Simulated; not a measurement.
# WS: a scan of the volume, part 2 of 2

The task, for WS: follow energy and moments against volume.

DFT PBEsol, scalar-relativistic, plane waves, PAW. Earlier steps stand in the parts before.

**5. V/V0 = 1.3, start: large parallel starting moments**

input.yaml

```yaml
crystal:
  lattice:
    - [0.0, 2.673818277, 2.673818277]
    - [2.673818277, 0.0, 2.673818277]
    - [2.673818277, 2.673818277, 0.0]
  atoms:
    - { symbol: W, position: [0.0, 0.0, 0.0], spin: 2.5 }
    - { symbol: S, position: [0.5, 0.5, 0.5] }
basis:
  ecutwfc: 420
kpoints:
  mp_grid: { grid: [14, 14, 14] }
hamiltonian:
  xc: pbesol
scf:
  occupations: { method: gaussian, width: 0.1 }
  lower_state_search: "off"
output:
  forces: true
  stress: true
  eigenvalues: true
  populations: true
magnetization:
  spin_polarized: true
```

The run is started by

```sh
dft run input.yaml --threads 1 --pin off --max-ram 2560MiB --backend cpu --events-out ev --progress --plain --runs-dir out
```

Output:

```text
Warning: RAYON_NUM_THREADS=1 ignored (pool sized by the plan → 1); use --threads N
Engine: dft, x86_64-unknown-linux-gnu
Pseudopotentials: kind: paw
Pseudopotential: W, paw, valence charge 14, recommended cutoff 420 eV (normal), W.paw
Pseudopotential: S, paw, valence charge 6, recommended cutoff 420 eV (normal), S.paw
Functional definition: PBEsol
  exchange = pbesol_x
  correlation = pbesol_c
Crystal: 2 atoms, lattice volume = 38.232 Å³
Basis set: ecut = 420 eV, 725 PW (Γ), exchange–correlation on 54×54×54 points (8 copies of the dense FFT grid, shifted against one another)
Bands: 16, of which v1, the nominal top of the filled ones, is band 10 counted from 1 (9 counted from 0)
Symmetry: 48 space group operations
Space group: Fm-3m (ITA 225), of the structure as read, at distance tolerance 3.4e-5 Å
Magnetic group: BNS 225.116 (UNI 1618), of the structure as read, at distance tolerance 3.4e-5 Å
k-points: 104 of 2744
Non-local potential: W, projectors of the file, l = 0: 3, l = 1: 2, l = 2: 2, l = 3: 1
Non-local potential: S, projectors of the file, l = 0: 2, l = 1: 2, l = 2: 2
PAW form: soft (Blöchl's): semilocal exchange-correlation on the pseudo side does not see the compensation charge
PAW frozen core: W, regenerated for the run's functional, and the local potential with it (the file was generated under x = pbe(κ = 0.804, μ = 0.2195149727645171), c = pbe(β = 0.06672455060314922))
PAW frozen core: S, regenerated for the run's functional, and the local potential with it (the file was generated under x = pbe(κ = 0.804, μ = 0.2195149727645171), c = pbe(β = 0.06672455060314922))
PAW one-centre angular grid: W, 590 points (default); XC on 64 Gauss nodes
PAW one-centre angular grid: S, 110 points (default); XC on 64 Gauss nodes
Initial density: superposition of atomic densities (chi_scale 0.1, normalization cell)
Starting moments: Σ|m| = 2.5 μB on 1 of 2 sites
Initial wavefunctions: pseudopotential atomic-orbital guess
Functional: x = pbesol(κ = 0.804, μ = 0.12345679012345678), c = pbesol(β = 0.046)
iter 1 solved again at ethr=1.00e-3 eV; its pass at ethr=3.10e-3 eV (dr2=2.00e-1 eV) is discarded
SCF iter   1: F=—  HF=-11138.946556 eV  |F-HF|=—  |Δ(HF+E_count)|=         —  Δρ=5.42e-2 (↑5.42e-2 ↓4.79e-2)  dr2=2.03e-1  dr2_m=8.65e-1  M=1.754 μB ∫|m|=1.758 μB  β_m=0.30  ethr=1.00e-3  ⟨swp⟩=1.0  Hψ=23286  notcnv=0
preconditioner: auto → Kerker (q_TF=auto, 2.449 Å⁻¹)  [metal: Δε(μ)=0.007 eV  Ē_g=9.216 eV  σ=0.100 eV  W_gap=0.04  n_scr=14 (ndim 8)  ℏωp=20.8 eV  f_vac=0.000  D(μ)=3.85/eV (n_scr^D=58)]
spin=Collinear: Kerker preconditioning applied to the charge; magnetization (m = ρ↑ − ρ↓) channel mixes plain (no charge-response kernel on spin).
SCF iter   2: F=—  HF=-11139.037702 eV  |F-HF|=—  |Δ(HF+E_count)|=   9.11e-2  Δρ=3.80e-2 (↑3.80e-2 ↓3.51e-2)  dr2=8.51e-2  dr2_m=4.42e-1  M=1.728 μB ∫|m|=1.734 μB  β_m=0.30  ethr=1.00e-3  ⟨swp⟩=1.6  Hψ=4107  notcnv=0
SCF iter   3: F=—  HF=-11139.087527 eV  |F-HF|=—  |Δ(HF+E_count)|=   4.98e-2  Δρ=2.61e-2 (↑2.36e-2 ↓2.61e-2)  dr2=8.63e-3  dr2_m=2.14e-1  M=1.734 μB ∫|m|=1.743 μB  β_m=0.30  ethr=4.26e-4  ⟨swp⟩=2.5  Hψ=5655  notcnv=0
SCF iter   4: F=—  HF=-11139.118574 eV  |F-HF|=—  |Δ(HF+E_count)|=   3.10e-2  Δρ=1.82e-2 (↑1.82e-2 ↓1.80e-2)  dr2=8.23e-4  dr2_m=1.15e-1  M=1.705 μB ∫|m|=1.715 μB  β_m=0.30  ethr=4.31e-5  ⟨swp⟩=2.2  Hψ=6333  notcnv=0  defer=1
SCF iter   5: F=—  HF=-11139.134799 eV  |F-HF|=—  |Δ(HF+E_count)|=   1.62e-2  Δρ=1.32e-2 (↑1.31e-2 ↓1.32e-2)  dr2=1.28e-4  dr2_m=6.06e-2  M=1.689 μB ∫|m|=1.700 μB  β_m=0.30  ethr=4.12e-6  ⟨swp⟩=2.0  Hψ=5308  notcnv=0  defer=1
SCF iter   6: F=—  HF=-11139.143418 eV  |F-HF|=—  |Δ(HF+E_count)|=   8.62e-3  Δρ=9.63e-3 (↑9.59e-3 ↓9.63e-3)  dr2=2.16e-5  dr2_m=3.24e-2  M=1.674 μB ∫|m|=1.685 μB  β_m=0.30  ethr=6.39e-7  ⟨swp⟩=2.0  Hψ=5381  notcnv=0  defer=1
SCF iter   7: F=—  HF=-11139.148001 eV  |F-HF|=—  |Δ(HF+E_count)|=   4.58e-3  Δρ=7.20e-3 (↑7.20e-3 ↓7.02e-3)  dr2=2.15e-5  dr2_m=1.77e-2  M=1.658 μB ∫|m|=1.670 μB  β_m=0.30  ethr=1.08e-7  ⟨swp⟩=2.2  Hψ=5488  notcnv=0  defer=1
Mixer restart at iter 7: flushing history
spin-set hold released at iteration 7 (site moments contracting): the magnetisation degrees of freedom join the quasi-Newton model from the next iteration; the mixer history was flushed
SCF iter   8: F=—  HF=-11139.150477 eV  |F-HF|=—  |Δ(HF+E_count)|=   2.48e-3  Δρ=5.37e-3 (↑5.37e-3 ↓5.20e-3)  dr2=2.27e-5  dr2_m=9.78e-3  M=1.644 μB ∫|m|=1.656 μB  β_m=0.65  ethr=1.07e-7  ⟨swp⟩=2.0  Hψ=5390  notcnv=0  defer=1
SCF iter   9: F=—  HF=-11139.153776 eV  |F-HF|=—  |Δ(HF+E_count)|=   3.30e-3  Δρ=8.61e-4 (↑8.61e-4 ↓7.50e-4)  dr2=1.45e-5  dr2_m=2.23e-4  M=1.581 μB ∫|m|=1.594 μB  β_m=0.82  ethr=1.07e-7  ⟨swp⟩=3.3  Hψ=6566  notcnv=0  defer=1
SCF iter  10: F=—  HF=-11139.154181 eV  |F-HF|=—  |Δ(HF+E_count)|=   4.04e-4  Δρ=8.39e-4 (↑8.39e-4 ↓7.23e-4)  dr2=1.24e-5  dr2_m=2.11e-4  M=1.547 μB ∫|m|=1.560 μB  β_m=0.36  ethr=7.23e-8  ⟨swp⟩=2.1  Hψ=5378  notcnv=0  defer=1
SCF iter  11: F=—  HF=-11139.155457 eV  |F-HF|=—  |Δ(HF+E_count)|=   1.28e-3  Δρ=6.25e-4 (↑6.25e-4 ↓5.42e-4)  dr2=9.24e-6  dr2_m=1.15e-4  M=1.424 μB ∫|m|=1.436 μB  β_m=0.96  ethr=6.21e-8  ⟨swp⟩=3.2  Hψ=6412  notcnv=0  defer=1
SCF iter  12: F=—  HF=-11139.156389 eV  |F-HF|=—  |Δ(HF+E_count)|=   9.32e-4  Δρ=5.54e-4 (↑5.54e-4 ↓3.99e-4)  dr2=1.92e-5  dr2_m=7.59e-5  M=1.313 μB ∫|m|=1.324 μB  β_m=0.24  ethr=4.62e-8  ⟨swp⟩=3.3  Hψ=6767  notcnv=0  defer=1
SCF iter  13: F=—  HF=-11139.156740 eV  |F-HF|=—  |Δ(HF+E_count)|=   3.51e-4  Δρ=3.07e-4 (↑3.07e-4 ↓1.80e-4)  dr2=9.03e-6  dr2_m=1.91e-5  M=1.245 μB ∫|m|=1.256 μB  β_m=0.80  ethr=4.62e-8  ⟨swp⟩=2.6  Hψ=5839  notcnv=0  defer=1
SCF iter  14: F=—  HF=-11139.156717 eV  |F-HF|=—  |Δ(HF+E_count)|=   2.29e-5  Δρ=3.78e-4 (↑3.78e-4 ↓3.57e-4)  dr2=2.06e-5  dr2_m=4.17e-5  M=1.129 μB ∫|m|=1.137 μB  β_m=0.86  ethr=4.52e-8  ⟨swp⟩=3.4  Hψ=6991  notcnv=0  defer=7
SCF iter  15: F=—  HF=-11139.156867 eV  |F-HF|=—  |Δ(HF+E_count)|=   1.50e-4  Δρ=4.89e-5 (↑4.89e-5 ↓4.73e-5)  dr2=6.75e-7  dr2_m=6.35e-7  M=1.180 μB ∫|m|=1.189 μB  β_m=0.93  ethr=4.52e-8  ⟨swp⟩=2.5  Hψ=5824  notcnv=0  defer=27
SCF iter  16: F=—  HF=-11139.156868 eV  |F-HF|=—  |Δ(HF+E_count)|=   1.24e-6  Δρ=3.03e-5 (↑3.03e-5 ↓2.94e-5)  dr2=1.72e-7  dr2_m=2.72e-7  M=1.183 μB ∫|m|=1.192 μB  β_m=0.96  ethr=3.38e-9  ⟨swp⟩=2.1  Hψ=4868  notcnv=0  defer=39
iter 17 did not close the SCF: its close was put off for a magnetic moment that had not settled (scf_convergence_deferred on its scf_iter line)
SCF iter  17: F=-11139.156869 eV  HF=-11139.156869 eV  |F-HF|=2.16e-8  |Δ(HF+E_count)|=   9.52e-7  Δρ=1.06e-5 (↑1.06e-5 ↓9.82e-6)  dr2=1.65e-8  dr2_m=3.31e-8  M=1.186 μB ∫|m|=1.195 μB  β_m=0.98  ethr=5.00e-10  ⟨swp⟩=7.1  Hψ=15288  notcnv=0
SCF iter  18: F=-11139.156869 eV  HF=-11139.156869 eV  |F-HF|=1.47e-10  |Δ(HF+E_count)|=   1.39e-7  Δρ=9.74e-7 (↑9.74e-7 ↓8.72e-7)  dr2=2.25e-10  dr2_m=2.60e-10  M=1.188 μB ∫|m|=1.197 μB  ethr=8.26e-11  ⟨swp⟩=2.1  Hψ=10884  notcnv=0
SCF 1 converged in 18 iterations: F = -11139.156869 eV  dr2 = 2.25e-10
SCF converged after 18 iterations
Magnetization: 1.1876 μB (10.5938 up, 9.4062 down)
Absolute magnetization: 1.1970 μB (∫|ρ↑−ρ↓|, with the PAW one-centre terms)
Spin contamination: 0.0049 ħ² per cell (⟨S²⟩ above its minimum at these occupations)
Per-site moments (μB) at R_I (Å): [(0.8489624174057347, 1.1029500392625), (0.02013419438030489, 1.1029500392625)]
Free energy (F): -11139.156869 eV
Harris-Foulkes:  -11139.156869 eV  (|F-HF|=1.47e-10)
Internal energy: -11139.138928 eV  (E = F + TS)
E sigma→0 (E₀):  -11139.147898 eV
Entropy (-TS):   -0.017942 eV (-8.971 meV/atom)
Fermi energy:    13.372963 eV
--- Per-component energies (eV) ---
  E_band       = -181.250560
  E_kinetic    = 550.640410
  E_local      = -1023.205596  (includes V_loc(G=0)·N_el)
  E_nonlocal   = 33.893896
  E_hartree    = 355.338126
  E_xc         = -356.641797
  E_vxc        = -320.061542  (∫ρ·V_xc dr)
  E_paw        = -9020.860584  (= ΣΔE_a)
  E_vpaw       = -133.193492  (= ΣTr[D̂ρ^β])
  E_aug_tail   = -0.000067  (compensation charges beyond the density's cutoff)
  E_ewald      = -1678.587057
  E_core_change = 0.283741  (= ΣΔE_core)
  E_smearing   = -0.017942  (= −TS)
  E_closure    = 0.000000  (closes the sum)
  Σ components = -11139.156869   (vs F -11139.156869, Δ=0.00e0)
--- Forces (eV/Å), atoms counted from 1 ---
  atom   1  W     -0.00000000    -0.00000000    -0.00000000
  atom   2  S      0.00000000    -0.00000000     0.00000000
  max |Σ_I F_I| component: 1.97e-30 eV/Å
--- Stress (GPa, compression-positive) ---
      -28.345040       0.000000       0.000000
        0.000000     -28.345040      -0.000000
       -0.000000      -0.000000     -28.345040
  P = ⅓ Tr σ = -28.3450 GPa (-283.450 kbar)
--- Band table (eV; the first three rows and the last of 208) ---
  k-point 0 ↑: bands = ["-61.5133", "-25.7652", "-25.7652", "-25.7652", "-2.1476", "10.2747", "10.2747", "10.2747", "11.3104", "11.3104", "11.3104", "11.6912", "11.6912", "13.5132", "21.5812", "24.5880"]
  k-point 1 ↑: bands = ["-61.5132", "-25.7683", "-25.7656", "-25.7656", "-2.0917", "9.7104", "9.9047", "9.9047", "11.4091", "11.4091", "11.5189", "12.1209", "12.1209", "13.9254", "21.6586", "24.1092"]
  k-point 2 ↑: bands = ["-61.5129", "-25.7770", "-25.7667", "-25.7667", "-1.9293", "8.7130", "9.3033", "9.3033", "11.6185", "11.6185", "11.7460", "12.9781", "12.9781", "14.8622", "21.5113", "23.5498"]
  k-point 103 ↓: bands = ["-61.0780", "-25.2258", "-25.2187", "-25.2071", "-0.7755", "7.5616", "7.5899", "7.8742", "12.7526", "13.5782", "13.6291", "14.5869", "14.6434", "18.3178", "20.9722", "21.2159"]
--- Löwdin populations: 2 sites ---
  site symbol       q [e]    m [muB]
     0      W     13.6394     1.1765
     1      S      6.1855    -0.0056
  spilling = 0.008756 (of n_electrons = 20.000000)
```

Wall time 8.4 s (1 thread of Intel Xeon 6975P-C (Granite Rapids), shared host); peak memory 0.42 GiB.

Result: -5569.5739 eV/atom at zero smearing, pressure -28.35 GPa and no gap on the mesh. Site moments in spheres: W +0.85 μB; cell moment 1.19 μB.

**6. What the volume changes**

The cell is scaled evenly at fixed fractional positions; V0 is the volume of the base cell. Start: large parallel starting moments. The moments by site are integrated in spheres around the atoms, sized by the neighbour distance.

```
V/V0  energy above the lowest (meV/atom)  pressure (GPa)  cell moment (μB)  site moments (μB)
1.06                                0.00           -11.0              0.00     none over 0.05
1.12                                83.0           -18.7              0.00     none over 0.05
1.20                                 247           -25.5              0.00     none over 0.05
1.30                                 502           -28.3              1.19            W +0.85
```

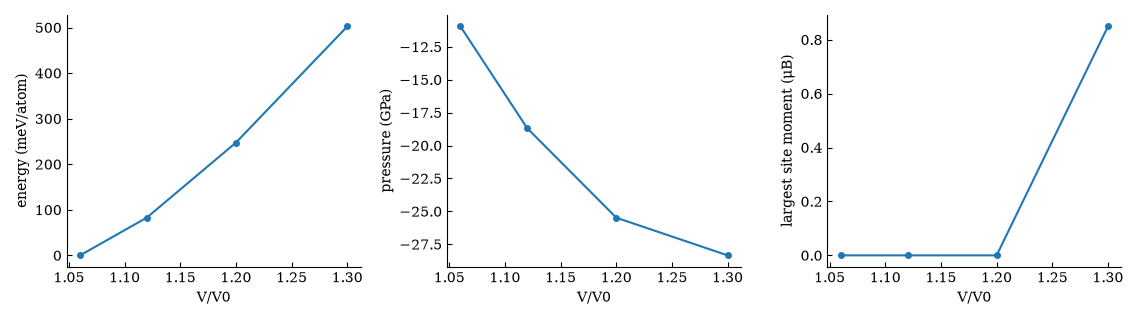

Energy above the lowest point and pressure, with the largest site moment against volume.

**7. Summary of results**

What follows sums up all 2 parts.

| quantity | value |
| --- | --- |
| lowest point, start “large parallel starting moments” | V/V0 = 1.06 |

For the start “large parallel starting moments” the lowest point lies at V/V0 = 1.06, the smallest volume tried; all points are expanded cells, and the minimum lies below them. The moments vanish at V/V0 = 1.20 and below and stand from 1.30 up, reaching 0.85 μB: expansion narrows the bands and favours magnetism. Spin-orbit coupling is left out for W.
